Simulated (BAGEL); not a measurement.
# CH4GeO (SMILES C[O][GeH]): HF/STO-3G (density fitting with qzvpp-jkfit)

What is the vertical electron affinity of CH4GeO at HF/STO-3G (density fitting with qzvpp-jkfit)? 

The results are computed with BAGEL 1.2.2.

6 further runs of the same task are left out: 6 that didn't finish. Runs told in other sessions of the task aren't counted.

### 1 Starting point

The species is CH4GeO (7 atoms), meant as a singlet with charge 0. As SMILES, `C[O][GeH]`. The coordinates come from a PBE0-D4/def2-TZVP relaxation. This is one conformer, not always the lowest.

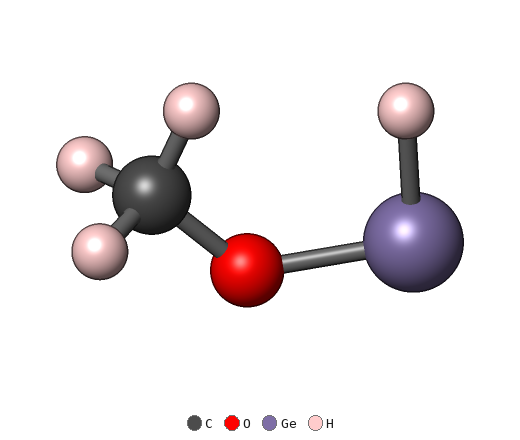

Viewed from a chosen angle; carbon dark grey, oxygen red, germanium purple, hydrogen pink.

### 2 The energy at HF/STO-3G (density fitting with qzvpp-jkfit)

Contents of job.json:

```json
{ "bagel": [

{
  "title": "molecule",
  "basis": "sto-3g",
  "df_basis": "qzvpp-jkfit",
  "angstrom": "true",
  "geometry": [
    { "atom": "C", "xyz": [   -0.420700,    0.662700,   -0.094800 ] },
    { "atom": "O", "xyz": [   -0.623500,   -0.712400,   -0.309800 ] },
    { "atom": "Ge", "xyz": [    0.521900,   -2.037000,   -0.026500 ] },
    { "atom": "H", "xyz": [   -0.553400,    1.202400,   -1.037400 ] },
    { "atom": "H", "xyz": [    0.582400,    0.869000,    0.296300 ] },
    { "atom": "H", "xyz": [   -1.163900,    1.033500,    0.617600 ] },
    { "atom": "H", "xyz": [    1.718500,   -1.086300,    0.509000 ] }
  ]
},
{ "title": "hf" },
{ "title": "print", "file": "orbitals.molden", "orbitals": "true" }

]}
```

The run is started by

```console
BAGEL_NUM_THREADS=1 BAGEL job.json > job.out
```

Standard output:

```text
* using 1 threads per process

  ===============================================================
  ===============================================================

  *** Geometry ***

  { "atom" : "C", "xyz" : [     -0.795008,      1.252322,     -0.179146 ] },
  { "atom" : "O", "xyz" : [     -1.178244,     -1.346241,     -0.585437 ] },
  { "atom" : "Ge", "xyz" : [      0.986248,     -3.849372,     -0.050078 ] },
  { "atom" : "H", "xyz" : [     -1.045774,      2.272207,     -1.960402 ] },
  { "atom" : "H", "xyz" : [      1.100576,      1.642172,      0.559926 ] },
  { "atom" : "H", "xyz" : [     -2.199452,      1.953032,      1.167095 ] },
  { "atom" : "H", "xyz" : [      3.247494,     -2.052809,      0.961871 ] },

  Number of auxiliary basis functions:      490

  Since a DF basis is specified, we compute 2- and 3-index integrals:
    o Being stored without compression. Storage requirement is 0.004 GB

  Number of basis functions:       32
  Number of electrons      :       50

    * METHOD: MOLECULE                             0.19

  *** RHF ***

  === Nuclear Repulsion ===
   174.8041227285

      * DIIS with orbital gradients will be used.

  === RHF iteration (sto-3g) ===
      0      -2165.23212322          0.01267650           0.03
      1      -2165.27551547          0.00583170           0.03
      2      -2165.28483702          0.00100259           0.03
      3      -2165.28534199          0.00022652           0.03
      4      -2165.28537489          0.00007494           0.03
      5      -2165.28537914          0.00001827           0.03
      6      -2165.28537946          0.00000668           0.03
      7      -2165.28537951          0.00000103           0.03
      8      -2165.28537951          0.00000037           0.03
      9      -2165.28537951          0.00000015           0.03
     10      -2165.28537951          0.00000004           0.03
     11      -2165.28537951          0.00000002           0.03
     12      -2165.28537951          0.00000001           0.03
    * SCF iteration converged.

    * Permanent dipole moment:
           (   -0.297175,    -0.240997,    -0.133404) a.u.

    * METHOD: HF                                   0.48

    * METHOD: PRINT                                0.00

  ===============================================================
```

It took 0.81 s on 1 thread of Arm Neoverse V1, shared host.

### 3 The doublet anion at the same level

Contents of calc.json:

```json
{ "bagel" : [

{
  "title" : "molecule",
  "basis" : "sto-3g",
  "df_basis" : "qzvpp-jkfit",
  "angstrom" : true,
  "geometry" : [
    { "atom" : "C", "xyz" : [      -0.420700,       0.662700,      -0.094800 ] },
    { "atom" : "O", "xyz" : [      -0.623500,      -0.712400,      -0.309800 ] },
    { "atom" : "Ge", "xyz" : [       0.521900,      -2.037000,      -0.026500 ] },
    { "atom" : "H", "xyz" : [      -0.553400,       1.202400,      -1.037400 ] },
    { "atom" : "H", "xyz" : [       0.582400,       0.869000,       0.296300 ] },
    { "atom" : "H", "xyz" : [      -1.163900,       1.033500,       0.617600 ] },
    { "atom" : "H", "xyz" : [       1.718500,      -1.086300,       0.509000 ] }
  ]
},

{
  "title" : "uhf",
  "charge" : -1,
  "nopen" : 1
},

{
  "title" : "print",
  "file" : "orbitals.molden",
  "orbitals" : true
}

]}
```

The run is started by

```console
BAGEL_NUM_THREADS=1 BAGEL calc.json > calc.out
```

Standard output:

```text
* using 1 threads per process

  ===============================================================
  ===============================================================

  *** Geometry ***

  { "atom" : "C", "xyz" : [     -0.795008,      1.252322,     -0.179146 ] },
  { "atom" : "O", "xyz" : [     -1.178244,     -1.346241,     -0.585437 ] },
  { "atom" : "Ge", "xyz" : [      0.986248,     -3.849372,     -0.050078 ] },
  { "atom" : "H", "xyz" : [     -1.045774,      2.272207,     -1.960402 ] },
  { "atom" : "H", "xyz" : [      1.100576,      1.642172,      0.559926 ] },
  { "atom" : "H", "xyz" : [     -2.199452,      1.953032,      1.167095 ] },
  { "atom" : "H", "xyz" : [      3.247494,     -2.052809,      0.961871 ] },

  Number of auxiliary basis functions:      490

  Since a DF basis is specified, we compute 2- and 3-index integrals:
    o Being stored without compression. Storage requirement is 0.004 GB

  Number of basis functions:       32
  Number of electrons      :       50

    * METHOD: MOLECULE                             0.19

  *** Open-shell HF ***

  === Nuclear Repulsion ===
   174.8041227285

      * DIIS with orbital gradients will be used.

  === UHF iteration (sto-3g) ===
      0      -2165.03778107          0.02834900           0.05
      1      -2165.10078043          0.00881145           0.05
      2      -2165.10827916          0.00334084           0.05
      3      -2165.10923308          0.00097158           0.05
      4      -2165.10946997          0.00013015           0.06
      5      -2165.10948478          0.00003156           0.06
      6      -2165.10948799          0.00001187           0.06
      7      -2165.10948933          0.00000411           0.06
      8      -2165.10948980          0.00000150           0.06
      9      -2165.10948995          0.00000056           0.06
     10      -2165.10948998          0.00000018           0.06
     11      -2165.10948999          0.00000009           0.06
     12      -2165.10948999          0.00000005           0.06
     13      -2165.10948999          0.00000001           0.06
     14      -2165.10948999          0.00000001           0.06
    * SCF iteration converged.

    * S^2 (UHF) is 0.7551

    * Permanent dipole moment:
           (    0.131106,    -0.646435,    -0.018291) a.u.

    * METHOD: UHF                                  0.96

    * METHOD: PRINT                                0.00

  ===============================================================
```

It took 1.3 s on 1 thread of Arm Neoverse V1, shared host.

### 4 Results

At HF/STO-3G (density fitting with qzvpp-jkfit):

| quantity | value |
| --- | --- |
| singlet CH4GeO: total energy | -2165.28538 Eh |
| singlet CH4GeO: dipole moment | 1.03 D |
| singlet CH4GeO: HOMO energy | -6.51 eV |
| singlet CH4GeO: LUMO energy | 5.29 eV |
| singlet CH4GeO: HOMO–LUMO gap | 11.80 eV |
| doublet anion: total energy | -2165.10949 Eh |
| doublet anion: ⟨S²⟩ | 0.755 |
| vertical electron affinity (to the doublet anion) | -4.786 eV |

**Reading.** The anion lies 4.79 eV (462 kJ/mol) above the neutral: the electron isn't bound at this level, and such a value depends on the basis. Without diffuse functions anions come out too high. Hartree–Fock misses the correlation that binds many anions. In a minimal basis such a difference can be off by several eV, whatever the method.
